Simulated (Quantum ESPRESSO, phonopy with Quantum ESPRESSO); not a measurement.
# KNa (Pm-3m): linear response and finite displacements

Aim: phonons of KNa (Pm-3m) by perturbation theory and by displaced supercells.

Calculated with Quantum ESPRESSO 7.5; DFT LDA, scalar-relativistic, plane waves, PseudoDojo norm-conserving pseudopotentials.

The structure was built from a prototype and need not be the compound's stable phase.

## (1) The starting structure

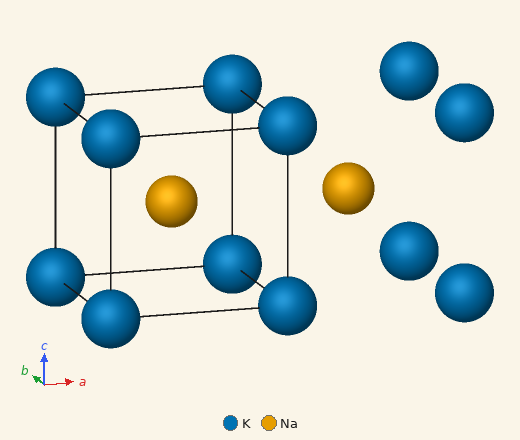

The cell as given, slightly off an axis (potassium blue, sodium orange). 2×1×1 cells are drawn. Some periodic images of atoms are drawn too.

## (2) A first look

A cheap run with smearing and empty bands tells whether the crystal has a gap, which decides between fixed occupations and smearing later on.

Contents of probe.in:

```
&control
   calculation = 'scf'
   prefix = 'x'
   outdir = './tmp'
   pseudo_dir = './pseudo'
   tprnfor = .true.
   tstress = .true.
   verbosity = 'high'
/
&system
   ibrav = 1
   celldm(1) = 8.8739212
   nat = 2
   ntyp = 2
   ecutwfc = 76.0
   occupations = 'smearing'
   smearing = 'gaussian'
   degauss = 0.01
/
&electrons
   conv_thr = 1.0d-07
   mixing_beta = 0.7
   electron_maxstep = 100
/
ATOMIC_SPECIES
 K      39.0983  K.upf
 Na     22.9898  Na.upf
ATOMIC_POSITIONS crystal
 K      0.000000000   0.000000000   0.000000000
 Na     0.500000000   0.500000000   0.500000000
K_POINTS automatic
 4 4 4 0 0 0
```

Started as:

```console
> OMP_NUM_THREADS=1 mpirun -n 4 pw.x -nk 4 -in probe.in > probe.out
```

Output:

```text
[banners, grids, parts of the stress and lines that vanish by symmetry left out]
Program PWSCF v.7.5
     bravais-lattice index     =            1
     lattice parameter (alat)  =       8.8739  a.u.
[...]
kinetic-energy cutoff     =      76.0000  Ry
     charge density cutoff     =     304.0000  Ry
     scf convergence threshold =      1.0E-07
[...]
Exchange-correlation= SLA  PW   NOGX NOGC
                           (   1   4   0   0   0   0   0)
[...]
48 Sym. Ops., with inversion, found
[...]
(     0          1          0      )
                  (     0          0          1      )
[...]
(  0.0000000  1.0000000  0.0000000 )
                  (  0.0000000  0.0000000  1.0000000 )
[...]
(     0         -1          0      )
                  (     0          0          1      )
[...]
(  0.0000000 -1.0000000  0.0000000 )
[...]
(     0          0          1      )
                  (     1          0          0      )
[...]
( -1.0000000  0.0000000  0.0000000 )
                  (  0.0000000  1.0000000  0.0000000 )
[...]
number of k points=    10  Gaussian smearing, width (Ry)=  0.0100
[...]
End of self-consistent calculation
[...]
the Fermi energy is     1.5966 ev
!    total energy              =    -151.06470144 Ry
[...]
convergence has been achieved in   5 iterations
[...]
atom    1 type  1   force =     0.00000000    0.00000000    0.00000000
     atom    2 type  2   force =     0.00000000    0.00000000    0.00000000
[...]
Total force =     0.000000     Total SCF correction =     0.000000
[...]
total   stress  (Ry/bohr**3)                   (kbar)     P=       -5.10
[...]
XML data file, charge density, pseudopotentials, collected wavefunctions

   JOB DONE.
```

The job ended after 3.5 s (4 MPI ranks of Arm Neoverse V2, shared host; 14 s of CPU time).

This step gave:

```
volume per atom   : 51.77 Å³
pressure          : -0.51 GPa
gap on the k-mesh : 0 eV
```

No gap opens on this mesh, so smearing is kept; the start stands at -0.51 GPa.

## (3) Relaxation

Frequencies change by per cents with a per cent of volume, so the structure is first brought to rest at this level of theory.

Contents of relax.in:

```
&control
   calculation = 'vc-relax'
   prefix = 'x'
   outdir = './tmp'
   pseudo_dir = './pseudo'
   tprnfor = .true.
   tstress = .true.
   forc_conv_thr = 2.0d-05
   etot_conv_thr = 1.0d-07
   nstep = 40
/
&system
   ibrav = 1
   celldm(1) = 8.8739212
   nat = 2
   ntyp = 2
   ecutwfc = 76.0
   occupations = 'smearing'
   smearing = 'mv'
   degauss = 0.02
/
&electrons
   conv_thr = 1.0d-11
   mixing_beta = 0.7
   electron_maxstep = 100
/
&ions
/
&cell
   press_conv_thr = 0.2
/
ATOMIC_SPECIES
 K      39.0983  K.upf
 Na     22.9898  Na.upf
ATOMIC_POSITIONS crystal
 K      0.000000000   0.000000000   0.000000000
 Na     0.500000000   0.500000000   0.500000000
K_POINTS automatic
 8 8 8 0 0 0
```

Started as:

```console
> OMP_NUM_THREADS=1 mpirun -n 4 pw.x -nk 4 -in relax.in > relax.out
```

Output:

```text
[banners, grids, parts of the stress and lines that vanish by symmetry left out]
[banner, memory and clock lines left out]
Program PWSCF v.7.5

[...]
kinetic-energy cutoff     =      76.0000  Ry
     charge density cutoff     =     304.0000  Ry
     scf convergence threshold =      1.0E-11
[...]
energy convergence thresh.=      1.0E-07
     force convergence thresh. =      2.0E-05
     press convergence thresh. =      2.0E-01
     Exchange-correlation= SLA  PW   NOGX NOGC
                           (   1   4   0   0   0   0   0)
[...]
48 Sym. Ops., with inversion, found
[...]
number of k points=    35  Marzari-Vanderbilt smearing, width (Ry)=  0.0200
[...]
End of self-consistent calculation
[...]
the Fermi energy is     1.7842 ev
!    total energy              =    -151.06653250 Ry
[...]
convergence has been achieved in   7 iterations
[...]
atom    1 type  1   force =     0.00000000    0.00000000    0.00000000
     atom    2 type  2   force =     0.00000000    0.00000000    0.00000000
     Total force =     0.000000     Total SCF correction =     0.000000
[...]
total   stress  (Ry/bohr**3)                   (kbar)     P=       -5.68
[...]
number of bfgs steps    =   0
[...]
CELL_PARAMETERS (alat=  8.87392120)
[...]
ATOMIC_POSITIONS (crystal)
K                0.0000000000        0.0000000000        0.0000000000
Na               0.5000000000        0.5000000000        0.5000000000
[...]
New effective cutoffs (rho, wfc):  304.40   76.15
[...]
End of self-consistent calculation
[...]
the Fermi energy is     1.7965 ev
!    total energy              =    -151.06660942 Ry
[...]
convergence has been achieved in   4 iterations
[...]
atom    1 type  1   force =     0.00000000    0.00000000    0.00000000
     atom    2 type  2   force =     0.00000000    0.00000000    0.00000000
     Total force =     0.000000     Total SCF correction =     0.000000
[...]
total   stress  (Ry/bohr**3)                   (kbar)     P=       -5.50
[...]
number of bfgs steps    =   1
[...]
WARNING: bfgs curvature condition failed, Theta= 0.828
[...]
CELL_PARAMETERS (alat=  8.87392120)
[...]
ATOMIC_POSITIONS (crystal)
K                0.0000000000        0.0000000000        0.0000000000
Na               0.5000000000        0.5000000000        0.5000000000
[...]
New effective cutoffs (rho, wfc):  305.28   76.37
[...]
End of self-consistent calculation
[...]
the Fermi energy is     1.8151 ev
!    total energy              =    -151.06671980 Ry
[...]
convergence has been achieved in   5 iterations
[...]
atom    1 type  1   force =     0.00000000    0.00000000    0.00000000
     atom    2 type  2   force =     0.00000000    0.00000000    0.00000000
     Total force =     0.000000     Total SCF correction =     0.000000
[...]
total   stress  (Ry/bohr**3)                   (kbar)     P=       -5.22
[...]
number of bfgs steps    =   2
[...]
CELL_PARAMETERS (alat=  8.87392120)
[...]
ATOMIC_POSITIONS (crystal)
[...]
New effective cutoffs (rho, wfc):  306.62   76.70
[...]
End of self-consistent calculation
[...]
the Fermi energy is     1.8433 ev
[...]
!    total energy              =    -151.06733466 Ry
[...]
convergence has been achieved in   6 iterations
[...]
atom    1 type  1   force =     0.00000000    0.00000000    0.00000000
     atom    2 type  2   force =     0.00000000    0.00000000    0.00000000
     Total force =     0.000000     Total SCF correction =     0.000000
[...]
total   stress  (Ry/bohr**3)                   (kbar)     P=       -3.25
[...]
number of bfgs steps    =   5
[...]
New effective cutoffs (rho, wfc):  316.39   79.15
[...]
the Fermi energy is     2.0512 ev
!    total energy              =    -151.06759131 Ry
[...]
convergence has been achieved in   6 iterations
[...]
atom    1 type  1   force =     0.00000000    0.00000000    0.00000000
     atom    2 type  2   force =     0.00000000    0.00000000    0.00000000
     Total force =     0.000000     Total SCF correction =     0.000000
[...]
total   stress  (Ry/bohr**3)                   (kbar)     P=       -1.81
[...]
number of bfgs steps    =   6
[...]
New effective cutoffs (rho, wfc):  322.26   80.62
[...]
the Fermi energy is     2.1780 ev
!    total energy              =    -151.06770228 Ry
[...]
convergence has been achieved in   6 iterations
[...]
atom    1 type  1   force =     0.00000000    0.00000000    0.00000000
     atom    2 type  2   force =     0.00000000    0.00000000    0.00000000
     Total force =     0.000000     Total SCF correction =     0.000000
[...]
total   stress  (Ry/bohr**3)                   (kbar)     P=        0.01
[...]
number of bfgs steps    =   7
[...]
CELL_PARAMETERS (alat=  8.87392120)
[...]
ATOMIC_POSITIONS (crystal)
[...]
New effective cutoffs (rho, wfc):  322.22   80.61
[...]
End of self-consistent calculation
[...]
the Fermi energy is     2.1771 ev
!    total energy              =    -151.06770228 Ry
[...]
convergence has been achieved in   3 iterations
[...]
atom    1 type  1   force =     0.00000000    0.00000000    0.00000000
     atom    2 type  2   force =     0.00000000    0.00000000    0.00000000
     Total force =     0.000000     Total SCF correction =     0.000000
[...]
total   stress  (Ry/bohr**3)                   (kbar)     P=       -0.00
[...]
bfgs converged in   9 scf cycles and   8 bfgs steps
[...]
End of BFGS Geometry Optimization
     Final enthalpy           =    -151.0677022830 Ry
     File ./tmp/x.bfgs deleted, as requested
[...]
CELL_PARAMETERS (alat=  8.87392120)
[...]
ATOMIC_POSITIONS (crystal)
K                0.0000000000        0.0000000000        0.0000000000
Na               0.5000000000        0.5000000000        0.5000000000
[...]
Final scf calculation at the relaxed structure.
[...]
kinetic-energy cutoff     =      76.0000  Ry
     charge density cutoff     =     304.0000  Ry
     scf convergence threshold =      1.0E-13
[...]
press convergence thresh. =      2.0E-01
     Exchange-correlation= SLA  PW   NOGX NOGC
                           (   1   4   0   0   0   0   0)
[...]
48 Sym. Ops., with inversion, found
[...]
number of k points=    35  Marzari-Vanderbilt smearing, width (Ry)=  0.0200
[...]
c_bands:  2 eigenvalues not converged
     c_bands:  1 eigenvalues not converged
     c_bands:  1 eigenvalues not converged
[...]
End of self-consistent calculation
[...]
the Fermi energy is     2.1771 ev
!    total energy              =    -151.06743110 Ry
[...]
convergence has been achieved in  10 iterations
[...]
atom    1 type  1   force =     0.00000000    0.00000000    0.00000000
     atom    2 type  2   force =     0.00000000    0.00000000    0.00000000
     Total force =     0.000000     Total SCF correction =     0.000000
[...]
total   stress  (Ry/bohr**3)                   (kbar)     P=       -1.17
[...]
XML data file, charge density, pseudopotentials, collected wavefunctions
```

The job ended after 74 s (4 MPI ranks).

Relaxation path:

```tsv
step	energy less that of the first step (eV)	largest force (eV/Å)	pressure (GPa)	volume (Å³)
1	0.0000	0.0000	-0.57	103.55
2	-0.0010	0.0000	-0.55	103.25
3	-0.0025	0.0000	-0.52	102.80
4	-0.0046	0.0000	-0.48	102.13
5	-0.0075	0.0000	-0.42	101.13
6	-0.0109	0.0000	-0.33	99.64
7	-0.0144	0.0000	-0.18	97.44
8	-0.0159	0.0000	0.00	94.78
9	-0.0159	0.0000	0.00	94.80
10	-0.0122	0.0000	-0.12	94.80
```

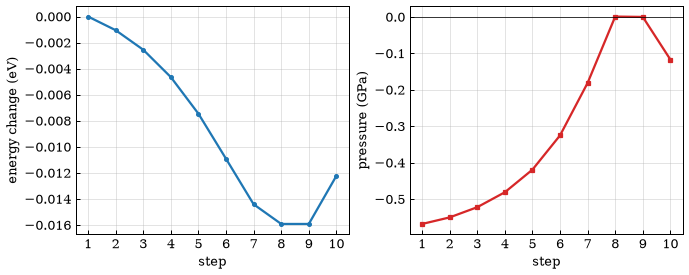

Energy and pressure along the relaxation.

```tsv
conventional cell, symmetrised	before	after	change
a (Å)	4.696	4.560	-2.9 %
b (Å)	4.696	4.560	-2.9 %
c (Å)	4.696	4.560	-2.9 %
volume (Å³/atom)	51.77	47.40	-8.4 %
```

The relaxed structure:

```cif
data_structure
_symmetry_space_group_name_H-M 'P 1'
_symmetry_Int_Tables_number 1
_cell_length_a 4.5597
_cell_length_b 4.5597
_cell_length_c 4.5597
_cell_angle_alpha 90.000
_cell_angle_beta 90.000
_cell_angle_gamma 90.000
_cell_volume 94.80
loop_
_atom_site_label
_atom_site_type_symbol
_atom_site_fract_x
_atom_site_fract_y
_atom_site_fract_z
_atom_site_occupancy
K1 K 0.00000 0.00000 0.00000 1
Na2 Na 0.50000 0.50000 0.50000 1
```

The last row of the table of steps is pw.x's closing run on a basis chosen anew for the final cell, so its energy can jump.

This step gave:

```yaml
volume_per_atom: 47.40 Å³
pressure: -0.1170 GPa
```

The volume changes by -8.4 % from the cell with which this run began.

## (4) Relaxation

A variable-cell run keeps the plane waves of its start, so its end shows a stress on a fresh basis; a second run from that cell removes it.

Changes to relax.in since step 3:

```diff
@@ -13,3 +13,3 @@
    ibrav = 1
-   celldm(1) = 8.8739212
+   celldm(1) = 8.616669
    nat = 2
```

Output:

```text
[banners, grids, parts of the stress and lines that vanish by symmetry left out]
[banner, memory and clock lines left out]
Program PWSCF v.7.5

[...]
kinetic-energy cutoff     =      76.0000  Ry
     charge density cutoff     =     304.0000  Ry
     scf convergence threshold =      1.0E-11
[...]
energy convergence thresh.=      1.0E-07
     force convergence thresh. =      2.0E-05
     press convergence thresh. =      2.0E-01
     Exchange-correlation= SLA  PW   NOGX NOGC
                           (   1   4   0   0   0   0   0)
[...]
48 Sym. Ops., with inversion, found
[...]
number of k points=    35  Marzari-Vanderbilt smearing, width (Ry)=  0.0200
[...]
End of self-consistent calculation
[...]
the Fermi energy is     2.1771 ev
!    total energy              =    -151.06743110 Ry
[...]
press convergence thresh. =      2.0E-01
     Exchange-correlation= SLA  PW   NOGX NOGC
                           (   1   4   0   0   0   0   0)
[...]
48 Sym. Ops., with inversion, found
[...]
number of k points=    35  Marzari-Vanderbilt smearing, width (Ry)=  0.0200
[...]
c_bands:  2 eigenvalues not converged
     c_bands:  2 eigenvalues not converged
     c_bands:  1 eigenvalues not converged
[...]
End of self-consistent calculation
[...]
the Fermi energy is     2.2427 ev
!    total energy              =    -151.06738963 Ry
[...]
convergence has been achieved in  10 iterations
[...]
atom    1 type  1   force =     0.00000000    0.00000000    0.00000000
     atom    2 type  2   force =     0.00000000    0.00000000    0.00000000
     Total force =     0.000000     Total SCF correction =     0.000000
[...]
total   stress  (Ry/bohr**3)                   (kbar)     P=       -0.30
[...]
XML data file, charge density, pseudopotentials, collected wavefunctions
```

The job ended after 55 s (4 MPI ranks).

Step by step:

```tsv
step	energy less that of the first step (eV)	largest force (eV/Å)	pressure (GPa)	volume (Å³)
1	0.0000	0.0000	-0.12	94.80
2	0.0000	0.0000	-0.11	94.75
3	-0.0001	0.0000	-0.10	94.66
4	-0.0002	0.0000	-0.09	94.53
5	-0.0003	0.0000	-0.08	94.34
6	-0.0004	0.0000	-0.05	94.06
7	-0.0005	0.0000	-0.01	93.63
8	-0.0005	0.0000	0.00	93.49
9	-0.0005	0.0000	0.00	93.49
10	0.0006	0.0000	-0.03	93.49
```

```tsv
conventional cell, symmetrised	before	after	change
a (Å)	4.560	4.539	-0.5 %
b (Å)	4.560	4.539	-0.5 %
c (Å)	4.560	4.539	-0.5 %
volume (Å³/atom)	47.40	46.74	-1.4 %
```

The relaxed structure:

```xyz
2
Lattice="4.5386 0.0000 0.0000 0.0000 4.5386 0.0000 0.0000 0.0000 4.5386" Properties=species:S:1:pos:R:3 pbc="T T T"
K     0.0000    0.0000    0.0000
Na    2.2693    2.2693    2.2693
```

Read from the output:

* volume per atom: 46.74 Å³
* pressure: -0.03 GPa

The volume changes by -1.4 % from the cell with which this run began.

## (5) Self-consistent run for the response

Perturbation theory inherits every error of the wavefunctions, so the threshold is set near the limit of the arithmetic. Smearing stays on, as the first look found no gap above 0.3 eV.

Contents of scf.in:

```
&control
   calculation = 'scf'
   prefix = 'x'
   outdir = './tmp'
   pseudo_dir = './pseudo'
   tprnfor = .true.
   tstress = .true.
/
&system
   ibrav = 1
   celldm(1) = 8.57665594
   nat = 2
   ntyp = 2
   ecutwfc = 76.0
   occupations = 'smearing'
   smearing = 'mv'
   degauss = 0.02
/
&electrons
   conv_thr = 1.0d-12
   mixing_beta = 0.7
   electron_maxstep = 100
/
ATOMIC_SPECIES
 K      39.0983  K.upf
 Na     22.9898  Na.upf
ATOMIC_POSITIONS crystal
 K      0.000000000   0.000000000   0.000000000
 Na     0.500000000   0.500000000   0.500000000
K_POINTS automatic
 8 8 8 0 0 0
```

Started as:

```console
> OMP_NUM_THREADS=1 mpirun -n 4 pw.x -nk 4 -in scf.in > scf.out
```

Output:

```text
[banners, grids, parts of the stress and lines that vanish by symmetry left out]
[banner, memory and clock lines left out]
Program PWSCF v.7.5

[...]
kinetic-energy cutoff     =      76.0000  Ry
     charge density cutoff     =     304.0000  Ry
     scf convergence threshold =      1.0E-12
[...]
Exchange-correlation= SLA  PW   NOGX NOGC
                           (   1   4   0   0   0   0   0)
[...]
48 Sym. Ops., with inversion, found
[...]
number of k points=    35  Marzari-Vanderbilt smearing, width (Ry)=  0.0200
[...]
End of self-consistent calculation
[...]
the Fermi energy is     2.2427 ev
!    total energy              =    -151.06738963 Ry
[...]
convergence has been achieved in   9 iterations
[...]
atom    1 type  1   force =     0.00000000    0.00000000    0.00000000
     atom    2 type  2   force =     0.00000000    0.00000000    0.00000000
     Total force =     0.000000     Total SCF correction =     0.000000
[...]
total   stress  (Ry/bohr**3)                   (kbar)     P=       -0.30
[...]
XML data file, charge density, pseudopotentials, collected wavefunctions
```

It took 10 s on 4 MPI ranks; 41 s of CPU time.

The cell stands at -0.03 GPa, close enough for phonons.

[end of part 1 of 4]

[Host names and launcher messages were left out of these logs when they were recorded.]

[Logs are printed without paths, hosts, clocks, repeated set-up lines and the standing remarks that a program may print on its own settings, such as how far it seeks lower states.]

[Hosts, paths, dates, database ids (printed as entryN), source tags and the programs' standing remarks are cut or masked in the printed files.]
